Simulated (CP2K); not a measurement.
Ethyl formate has these distinct C atoms: C1 (bonded to C and 3 H), C2 (bonded to C, O and 2 H) and C4 (bonded to 2 O and H).

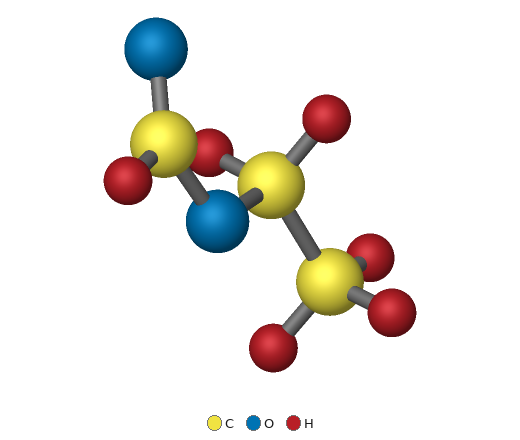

The molecule (carbon yellow, oxygen blue, hydrogen red).

```xyz
11

C    -1.5872    0.2527    0.2743
C    -0.2321   -0.4084    0.1378
O     0.7140    0.6083   -0.3318
C     1.9952    0.2023   -0.4651
O     2.4152   -0.9156   -0.2427
H    -2.3244   -0.4889    0.6109
H    -1.5615    1.0683    1.0085
H    -1.9283    0.6617   -0.6856
H    -0.2390   -1.2326   -0.5881
H     0.1393   -0.8034    1.0929
H     2.6088    1.0556   -0.8111
```

Their partial C K spectra (CP2K XAS_TDP, all-electron GAPW, PBEh(45%), aug-cc-pVDZ, TDA, GW2X-corrected core level, no relativity) are given in random order, each times the number of alike atoms.

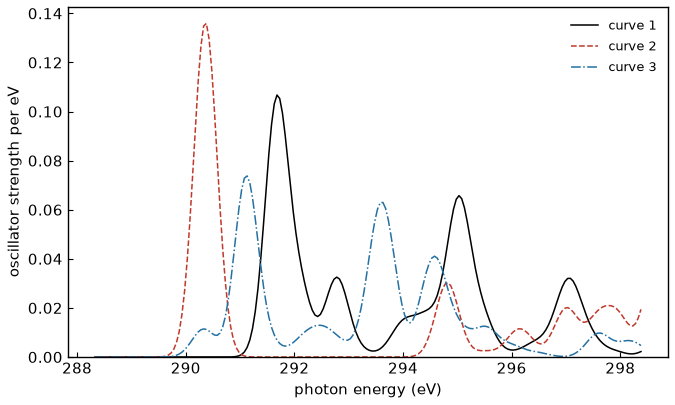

Gaussian full width 0.5 eV, oscillator strength per eV, alike atoms added, rows of zeros left out.

**Question.** Which curve belongs to which atom?

Curve 1: C2 (bonded to C, O and 2 H), leading line at 291.67 eV (f = 0.055 an atom), ionisation energy 294.10 eV, term value 2.43 eV. Curve 2: C4 (bonded to 2 O and H), leading line at 290.36 eV (f = 0.073 an atom), ionisation energy 296.82 eV, term value 6.46 eV. Curve 3: C1 (bonded to C and 3 H), leading line at 291.10 eV (f = 0.020 an atom), ionisation energy 292.53 eV, term value 1.43 eV. The leading line of an atom is its first one with 35 % of the strongest within 2.5 eV of its lowest line over the strength cut. A line lies at the core ionisation energy, which rises as an atom loses charge to its neighbours or to a π system, less the term value, which is large for a low π* or σ* orbital with weight on that atom.

The run (CP2K, core-level spectrum, PBEh(45%), all-electron, C3H6O2, 11 atoms, basis aug-cc-pVDZ) took 28 s on 2 threads of Arm Neoverse V1, shared host.

[Banner, clock and machine lines of the logs are left out without a mark of their own.]

[Logs are printed without paths, hosts, clocks, repeated set-up lines and the standing remarks that a program may print on its own settings, such as how far it seeks lower states.]

[Hosts, paths, dates, database ids (printed as entryN), source tags and the programs' standing remarks are cut or masked in the printed files.]
